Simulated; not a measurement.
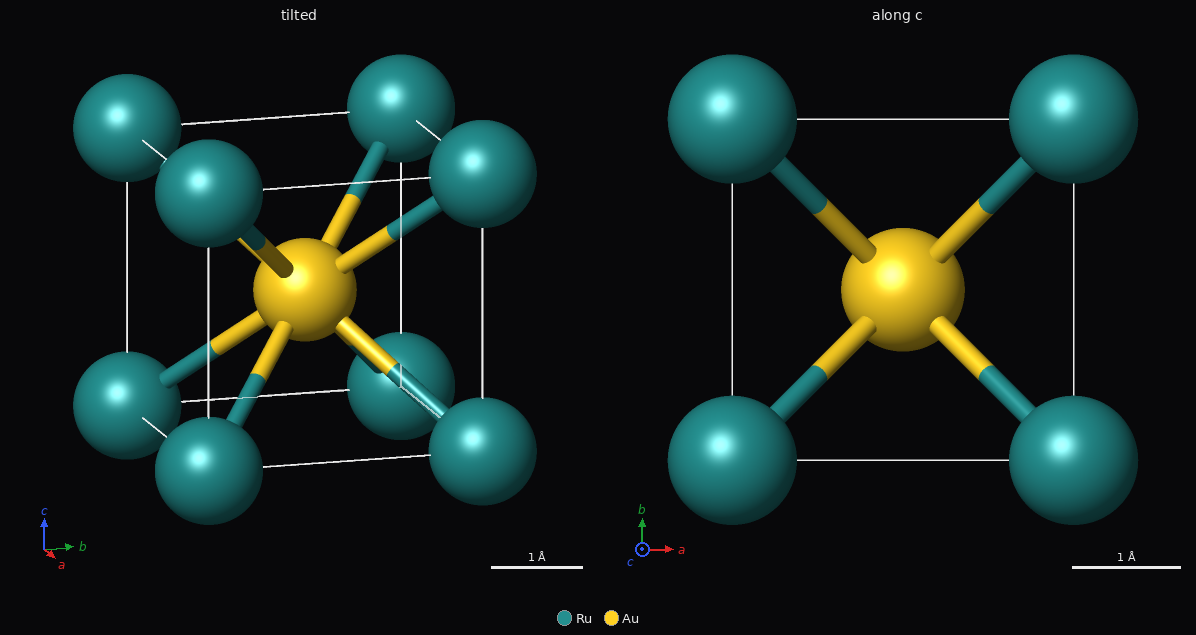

We look at a ball-and-stick model of the crystal slightly off an axis and along the c axis. The frame is the conventional unit cell; atoms at its boundary are shown with their periodic copies. Cell: a = 3.16 Å, b = 3.16 Å, c = 3.16 Å, α = 90.00°, β = 90.00°, γ = 90.00°.

The starting point was a structure type filled with these elements by a generator (whether the compound takes this form wasn't checked). Earlier steps of the study may have refined or changed the cell and positions. It went into a calculation with the program.

Q: Describe the arrangement of the atoms.

A: Chemical formula RuAu. The symmetry is that of Pm-3m (No. 221), on a primitive cubic lattice. It adopts the structure known as caesium chloride (CsCl, B2) type. Atoms per cell: 2 (1 Ru, 1 Au). Ru bonds to eight Au in a cubic arrangement at about 2.7 Å. Au bonds to eight Ru in a cubic arrangement at about 2.7 Å. Not all metal-metal contacts are counted. The bonds build a three-dimensional framework.

Calculation details: unnamed code, DFT PBE, scalar-relativistic, plane waves, PAW; a 420 eV plane-wave basis, an 18×18×18 grid in reciprocal space, Gaussian smearing of 0.1 eV, no spin polarisation.

Q: What is the electronic character?

A: A metal: bands cross the Fermi level.

Q: Give the Bader charge of each element.

A: Ru +0.33 e; Au -0.33 e.

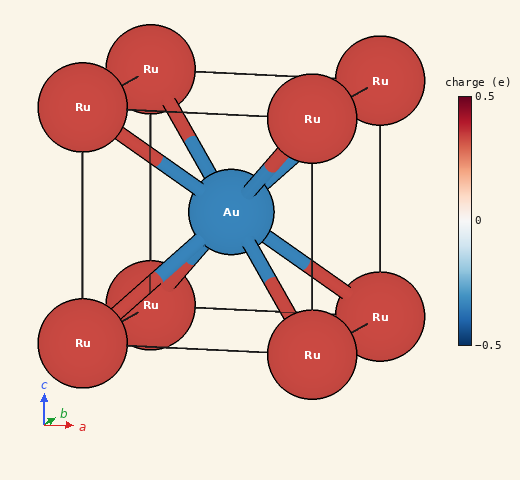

The atoms coloured by those charges. The run's cell of 2 atoms is drawn.

Q: Are forces and stress small enough to call this relaxed?

A: Yes. All forces vanish to within 0.01 eV/Å. The pressure is 0.0 GPa, close to zero.

The PBE single point behind this (2 atoms in its input) needed 32 s (wall time) on one thread of AMD EPYC 7R43 (Zen 3), with a peak memory of 0.51 GiB. Command: `dft run input.yaml --threads 1 --pin off --max-ram 2048MiB --backend cpu --events-out ev --progress --plain --runs-dir out`. The host was shared, and the program was a development build.
